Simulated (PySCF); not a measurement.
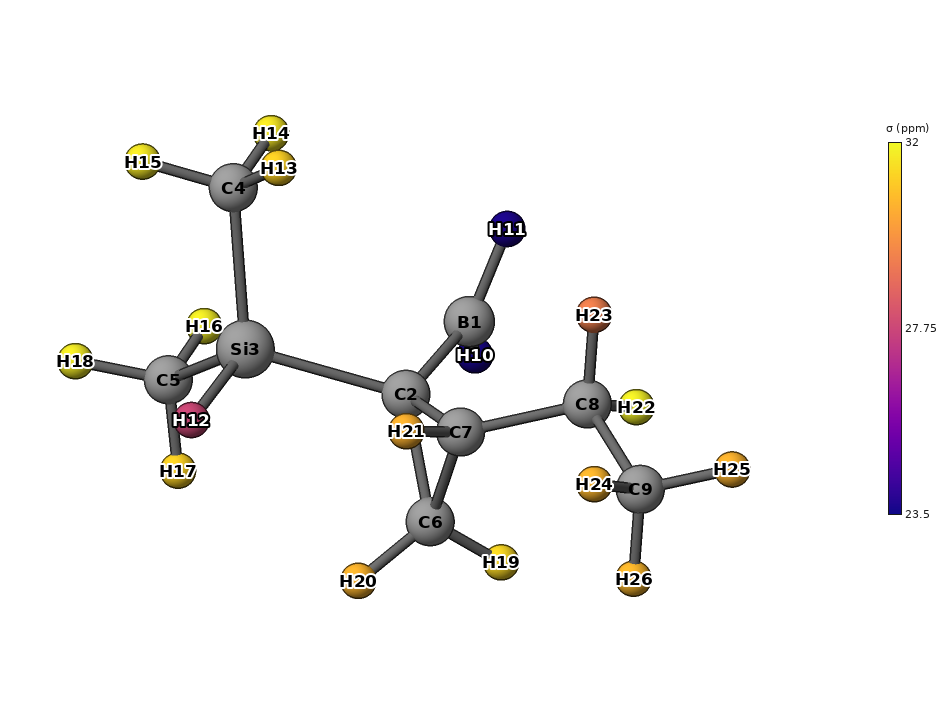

Atoms are coloured by their isotropic NMR shieldings (H only, the others grey). The computed structure is the end point of a GFN2-xTB optimisation. No frequency run is at hand to confirm it as a minimum. Properties computed with GIAO PBE0/pcSseg-1 NMR shielding, non-relativistic, gas phase (PySCF 2.14.0).

Give the isotropic NMR shieldings of the H atoms atom by atom.

```csv
atom,σ (ppm)
H10,23.66
H11,23.73
H12,27.81
H13,31.19
H14,31.66
H15,31.70
H16,31.80
H17,31.22
H18,31.74
H19,31.34
H20,30.62
H21,30.55
H22,31.81
H23,29.35
H24,30.64
H25,30.60
H26,30.70
```

The geometry is semi-empirical. Around B, Si such bond lengths and angles can be off by a tenth of an ångström or more and by several degrees, and values that hang on the shape move with them.

Run time: the PBE0/pcSseg-1 NMR shielding run behind this (26 atoms in its input) needed 98 s of wall time on one thread of Arm Neoverse N1, with a peak memory of 1.2 GiB. The host was shared with other jobs, which can slow a run.
